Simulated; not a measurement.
# Atoms in CaS

CaS in the cubic space group F4̄3m, with a = 6.229 Å. This is the relaxed structure, by PBEsol.

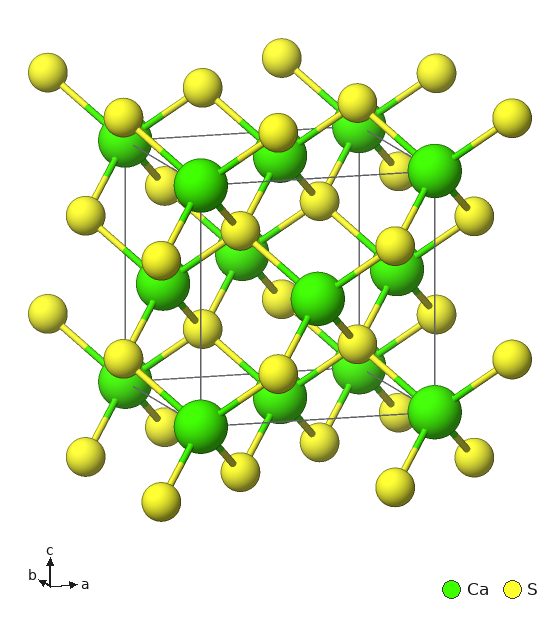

Thin lines mark the conventional cell. Atoms beyond the cell are drawn where they complete the neighbours of those inside.

## Read from the plot

1. How many S atoms surround each Ca, and how are they arranged?
2. And seen from S: to which atoms is it bound?
3. Which formula do these two numbers give?

## Answers

1. Four S, at the corners of a regular tetrahedron, 2.70 Å away.
2. To four Ca.
3. Each Ca has 4 bonds to S and each S has 4 to Ca, so there is 4/4 = 1 S for each Ca: CaS.

The structure was constructed for the calculation and doesn't come from an experiment.

Cost of the run (cell relaxation, PBEsol, CaS, 2 atoms, k-mesh 6×6×6, cutoff 420 eV): 1.8 s of wall time on 4 threads of Arm Neoverse V2, shared host.
